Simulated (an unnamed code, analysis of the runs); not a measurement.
# Scatterers in a linear Pt chain, part 3 of 5

Aim: how strongly do single defects scatter electrons in this chain?

unnamed code; DFT PBE, plane waves, PAW; relaxation of a chain's period (the session's first sound run).

So far. Step 3 (Bands of the perfect wire): At the computed energy nearest the Fermi level there are 4 channels a spin, and the thermal average gives 4.00 G₀. Step 4 (Relaxation of the scattering region): The largest force component on a free atom ends at 0.002 eV/Å, under the limit of 0.03. The first Ge ends nearest to Pt at 2.17 Å and Pt at 2.20 Å.

**5. The open system, k-mesh 1×1×5**

This step: DFT PBE, plane waves, PAW; transmission of a junction in a chain (unnamed code).

The cell is now read as a scatterer between two semi-infinite leads, named by two sites one period apart. The scattering states in its self-consistent potential are matched to the leads' states at each energy. One point across is taken, as for a wire in vacuum.

The input, input.yaml:

```yaml
crystal:
  lattice:
    - [7.5, 0.0, 0.0]
    - [0.0, 7.5, 0.0]
    - [0.0, 0.0, 29.9937103835]
  atoms:
    - { symbol: Pt, position: [0.5, 0.5, 0.0] }
    - { symbol: Pt, position: [0.5, 0.5, 0.07840031] }
    - { symbol: Pt, position: [0.5, 0.5, 0.156800619] }
    - { symbol: Pt, position: [0.5, 0.5, 0.235200929] }
    - { symbol: Pt, position: [0.5, 0.5, 0.3138437091] }
    - { symbol: Ge, position: [0.5, 0.5, 0.3871814069] }
    - { symbol: Pt, position: [0.5, 0.5, 0.4596064638] }
    - { symbol: Pt, position: [0.5, 0.5, 0.5406061298] }
    - { symbol: Ge, position: [0.5, 0.5, 0.6130276771] }
    - { symbol: Pt, position: [0.5, 0.5, 0.686398761] }
    - { symbol: Pt, position: [0.5, 0.5, 0.764799071] }
    - { symbol: Pt, position: [0.5, 0.5, 0.843199381] }
    - { symbol: Pt, position: [0.5, 0.5, 0.92159969] }
kpoints:
  mp_grid: { grid: [1, 1, 5] }
scf:
  occupations: { method: fermi_dirac, width: 0.05 }
hamiltonian:
  xc: pbe
output:
  transmission:
    e_range: [-2, 2]
    de: 0.035
    kmesh: [1, 1]
    reduced_basis: true
    leads: [[12, 0]]
  dos: { projected: true, e_range: [-4, 3] }
  write_potential: true
  write_density: true
  volumetric_format: npy
  elf: true
```

Command:

```
dft run input.yaml --threads 4 --pin off --max-ram 8192MiB --backend cpu --events-out ev --progress --plain --runs-dir out
```

Numbers of over 12 decimals in the logs are rounded to 6 here.

The program printed:

```text
[...]
Crystal: 13 atoms, lattice volume = 1687.146 Å³
Basis set: ecut = 420 eV, 32957 PW (Γ)
Bands: 136, of which v1, the nominal top of the filled ones, is band 113 counted from 1 (112 counted from 0)
Symmetry: 8 space group operations
[...]
k-points: 3 of 5 (time reversal used)
[...]
SCF iter   1: F=—  HF=-146314.186290 eV  |F-HF|=—  |Δ(HF+E_count)|=         —  Δρ=8.70e-3  dr2=1.99e0  ethr=1.77e-3  ⟨swp⟩=6.3  Hψ=1542  notcnv=0  defer=5
[...]
SCF iter  15: F=-146314.082583 eV  HF=-146314.082584 eV  |F-HF|=6.83e-8  |Δ(HF+E_count)|=   5.62e-9  Δρ=8.08e-7  dr2=6.96e-8  ethr=4.42e-11  ⟨swp⟩=10.7  Hψ=1185  notcnv=0
SCF 1 converged in 15 iterations: F = -146314.082583 eV  dr2 = 6.96e-8
[...]
transmission: 38 of 228 steps passed
transmission: 76 of 228 steps passed
[...]
transmission: 228 of 228 steps passed
WARN: The output density's exchange-correlation potential varies sharply where the density is thin. Do not read a vacuum level from v_tot or v_xc, or from such a field of the output density. On a cell that repeats whose density bears no net charge and no dipole along the vacuum's axis use v_es (v_loc + v_h of the components); under efield.dipole_correction with no amplitude use v_es + v_field, which holds any externa [...]
SCF converged after 15 iterations
Free energy (F): -146314.082583 eV
[...]
Internal energy: -146313.858626 eV  (E = F + TS)
E sigma→0 (E₀):  -146313.970605 eV
Entropy (-TS):   -0.223957 eV (-17.227 meV/atom)
Fermi energy:    -2.725951 eV
[...]
--- Band table (eV) ---
  k-point 0: bands = [... 109 lower, -3.0342, -3.0257, -2.8309, -2.8136, -2.8136, -2.6684, -2.4778, -2.1241, ... 19 higher]
  k-point 1: bands = [... 109 lower, -3.0342, -3.0075, -2.7824, -2.7681, -2.7681, -2.6593, -2.4767, -2.1454, ... 19 higher]
  k-point 2: bands = [... 109 lower, -3.0342, -2.9915, -2.7129, -2.6997, -2.6997, -2.5755, -2.4625, -2.2718, ... 19 higher]
--- Transmission ---
  basis      : 497 plane waves across, 38 finite elements along
  points     : 1, standing for a mesh of 1 x 1
[...]
crystal 0  : Pt1, at the sites [12, 0], period 2.3515 Å, over 21.16 Å; its Hamiltonian steps by up to 5.6 meV
[...]
filled         : 26.6 meV over the level at which it is neutral
    channels       : 4.000000e0 a spin
[...]
junction   : crystal 0 to crystal 0, 0.48 to 28.12 Å
    transmission   : 1.121537e0 a spin
    error estimate : 1.150160e-4 a spin from the reduction of the transverse basis, at the most 3.009551e-3 at -0.810000 eV
    conductance    : 1.5117e14 S/m² at 300 K (1.5102e14 on every other energy)
    error estimate : 0.1 % from the energy spacing and 0.0 % from band edges of the leads and from resonances (wavevectors taken as independent; lower de), 0.0 % from the reduction of the transverse basis, 1.5 % from the steps of its leads' Hamiltonians or their offsets (lay more layers), 4.5 % from the distance to neutral
    resistance     : 4.8002e-3 Ω µm² beyond half of each lead's own
```

The job ended after 2 min (4 threads of Arm Neoverse N1, shared host; peak memory 3.1 GiB; 7.6 min of CPU time).

Numbers from this step:

```yaml
energy_at_zero_smearing: -146313.9706 eV
transmission_at_the_energy_nearest_the_fermi_level_one_spin: 1.122
step_of_the_lead_s_hamiltonian: 5.6 meV
conductance_of_the_junction: 1.097 G₀
```

Table of transmission, one spin by energy, zero at the Fermi level:

```tsv
energy (eV)	transmission, one spin
-2.000	1.21
-1.790	1.32
-1.615	1.54
-1.405	2.28
-1.230	3.00
-1.195	2.93
-0.985	1.28
-0.810	0.786
-0.600	0.499
-0.390	0.382
-0.215	0.234
-0.005	1.12
0.100	1.16
0.205	1.14
0.415	1.08
0.590	1.05
0.800	1.02
1.010	0.994
1.185	0.961
1.395	0.888
1.605	0.791
1.815	0.687
```

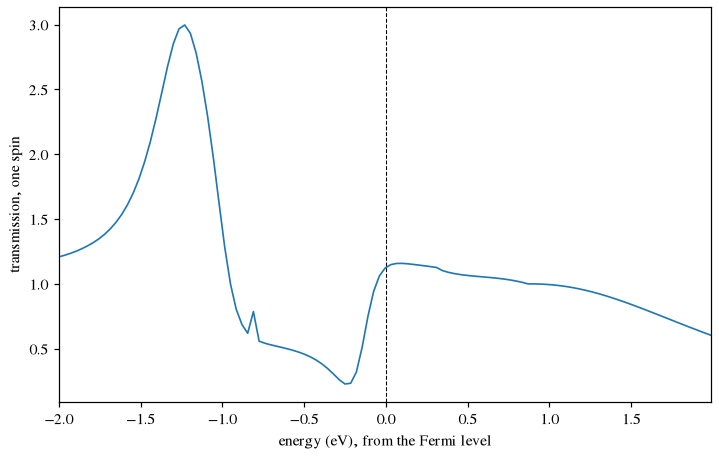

Transmission, one spin against energy.

The open channels of the lead, one spin by energy, zero at the Fermi level:

```tsv
energy (eV)	open channels of the lead, one spin
-2.000	3
-1.510	6
-0.985	6
-0.495	6
-0.005	4
0.485	3
1.010	1
1.500	1
```

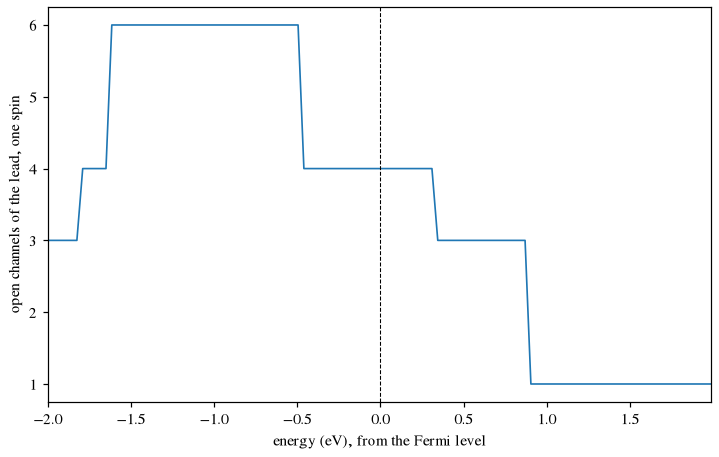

Open channels of the lead, one spin, plotted against energy.

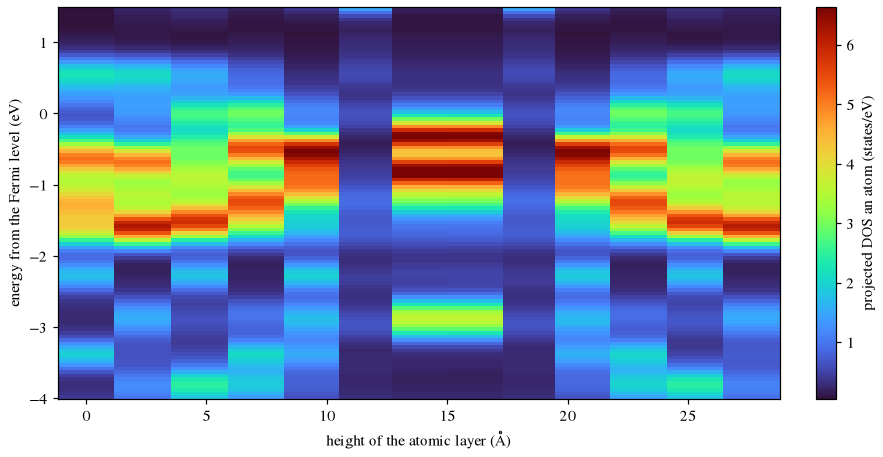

Projected DOS an atom over height of the atomic layer and energy from the Fermi level. Layers: Pt Pt Pt Pt Pt Ge Pt Pt Ge Pt Pt Pt Pt (hydrogen named only where alone); broadened by a Gaussian of 0.15 eV, since few k-points sample the long cell.

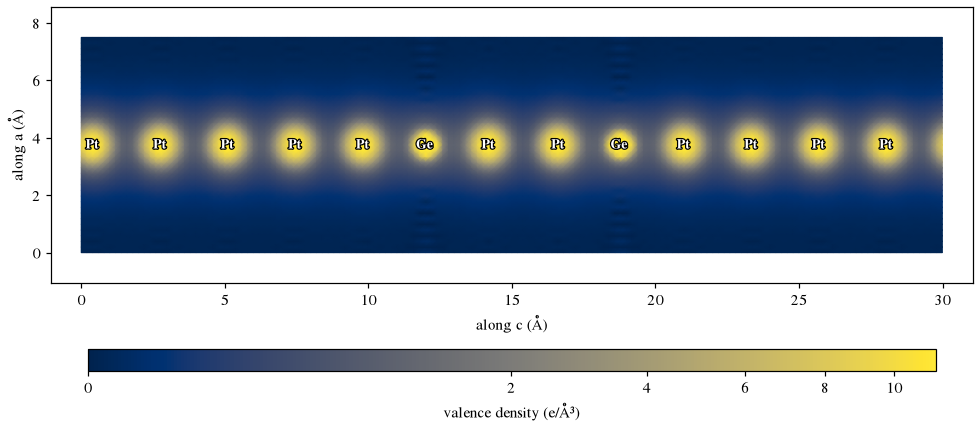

Valence density in the ca plane at fractional y = 0.500, with atoms of Pt and Ge within 0.2 Å of it. It is the smooth field of the valence electrons, not physical close to the nuclei. The colour scale is stretched toward low values.

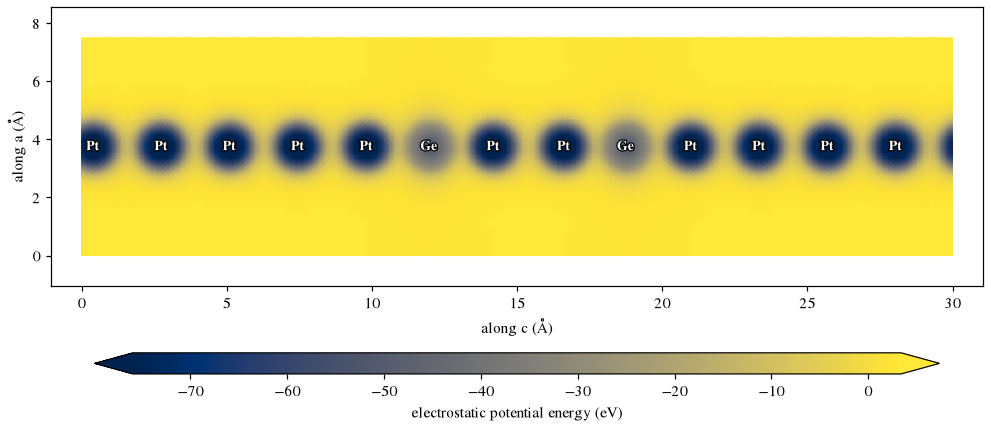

Electrostatic potential energy in the ca plane at fractional y = 0.500, with atoms of Pt and Ge within 0.2 Å of it. With pseudopotentials it is smooth inside the atoms' cores, unlike the true potential.

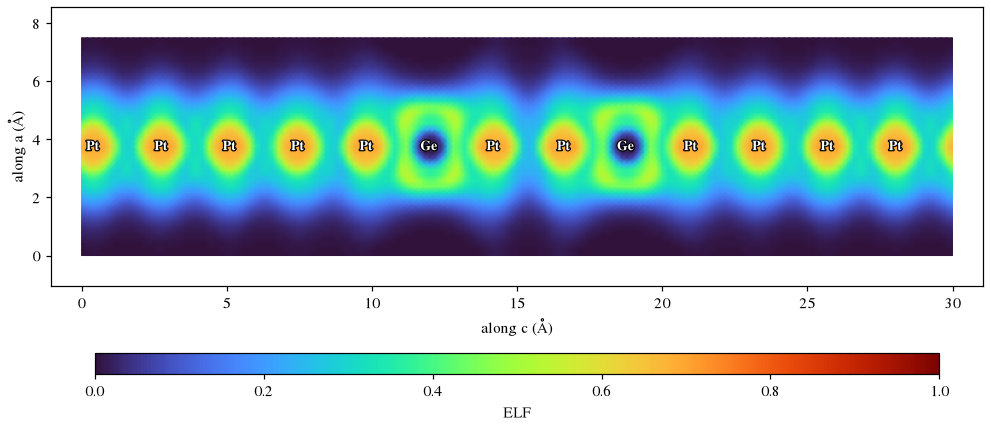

ELF in the ca plane at fractional y = 0.500, with atoms of Pt and Ge within 0.2 Å of it. It is the smooth field of the valence electrons, not physical close to the nuclei.

By hand: the program gives 1.5117 × 10^14 S/m² over the cell's cross-section of 56.25 Å² = 5.625 × 10^-19 m², so one cell conducts 8.503 × 10^-5 S. Divided by G0 = 2e²/h = 7.748 × 10^-5 S this is 1.10 G0, a resistance of 11.8 kΩ.

The conductance is 1.10 G₀, with 4 channels a spin open in the lead. The lead's Hamiltonian steps by 5.6 meV, which the program lets pass, though it counts in the error estimate.

**6. Conductance and thermopower from T(E)**

This step: Landauer integrals over the computed T(E), interpolated linearly between its energies (analysis of the runs above).

Conductance and thermopower are moments of T(E) over the thermal window; sliding the window along E stands for a gate that leaves T(E) rigid.

This step gave:

```yaml
conductance_at_300_k_interpolated_from_t_e: 1.095 G₀
thermopower_at_300_k: -10.60 μV/K
lorenz_number_over_l0: 0.9132
```

T(E) held rigid; rough near sharp steps of T(E). Table of conductance at 300 K by shift of the leads' level:

```tsv
shift of the leads' level (eV)	conductance at 300 K (G₀)
-1.6	1.58
-1.4	2.32
-1.2	2.87
-1.0	1.46
-0.8	0.651
-0.6	0.497
-0.4	0.386
-0.2	0.333
0.0	1.09
0.2	1.14
0.4	1.09
0.6	1.05
0.8	1.02
1.0	0.993
1.2	0.956
1.4	0.885
1.6	0.794
```

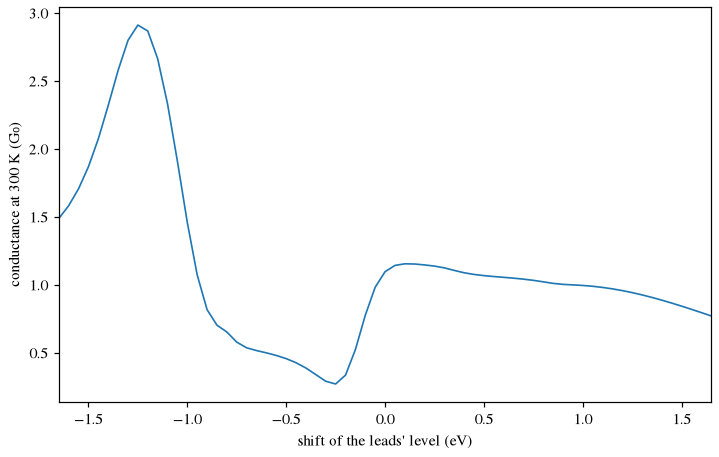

Conductance at 300 K, plotted against shift of the leads' level.

T(E) held rigid; rough near sharp steps of T(E). Table of thermopower at 300 K by shift of the leads' level:

```tsv
shift of the leads' level (eV)	thermopower at 300 K (μV/K)
-1.6	-10.2
-1.4	-15.9
-1.2	6.35
-1.0	42.2
-0.8	15.0
-0.6	5.33
-0.4	16.5
-0.2	-55.1
0.0	-10.6
0.2	0.977
0.4	1.97
0.6	0.836
0.8	1.61
1.0	0.764
1.2	2.12
1.4	3.44
1.6	4.50
```

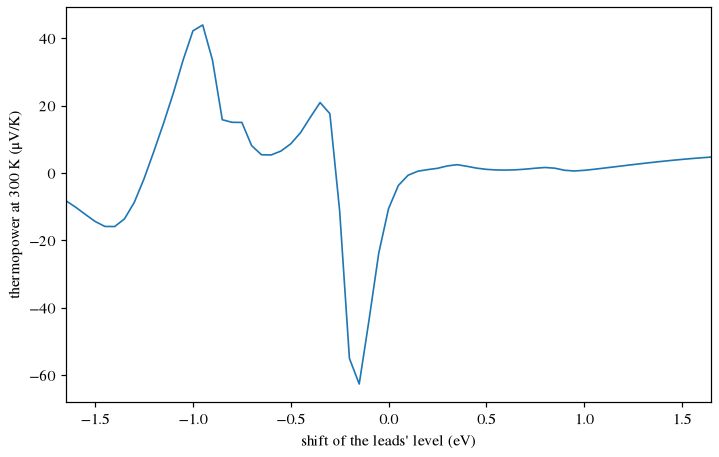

Thermopower at 300 K, plotted against shift of the leads' level.

The two levels move by half the bias each and T(E) is held rigid. Current from the zero-bias T(E) against bias:

```tsv
bias (V)	current from the zero-bias T(E) (μA)
0.000	0
0.100	8.39
0.200	16.3
0.300	23.2
0.400	29.3
0.500	34.9
0.600	40.3
0.700	45.8
0.800	51.5
0.900	57.2
1.000	63.1
1.100	69.0
1.200	75.0
1.300	81.0
1.400	87.1
1.500	93.2
1.600	99.6
1.700	106
1.800	113
1.900	120
2.000	129
```

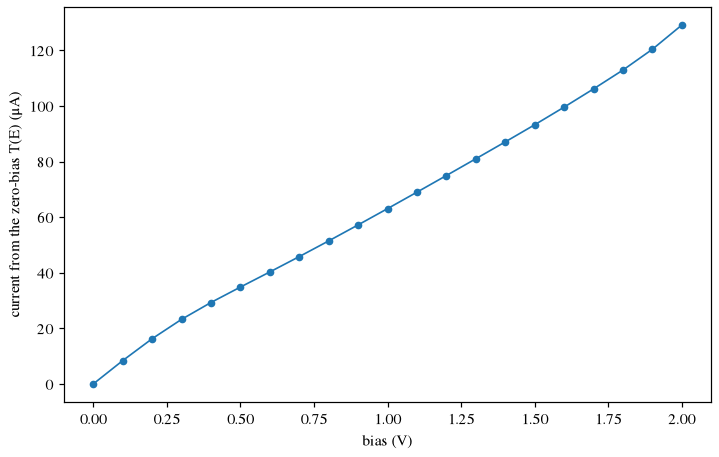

Current from the zero-bias T(E), plotted against bias.

By hand, Mott's formula: S = −(π²k²T/3e) d ln T/dE, and π²k²T/3e = 7.33 μV/K × eV at 300 K. The computed T is 0.941 at -0.075 eV and 1.16 at +0.065 eV, so d ln T/dE ≈ 1.48 per eV and S ≈ -10.8 μV/K, against -10.6 from the integrals.

The thermopower is -10.6 μV/K. The Lorenz ratio is 0.91, where the Wiedemann-Franz law gives 1. Moving the level by up to 0.1 eV either way gives -44 to -0.68 μV/K.

(Continued in part 4 of 5.)

[Logs are printed without paths, hosts, clocks, repeated set-up lines and the standing remarks that a program may print on its own settings, such as how far it seeks lower states.]

[Hosts, paths, dates, database ids (printed as entryN), source tags and the programs' standing remarks are cut or masked in the printed files.]
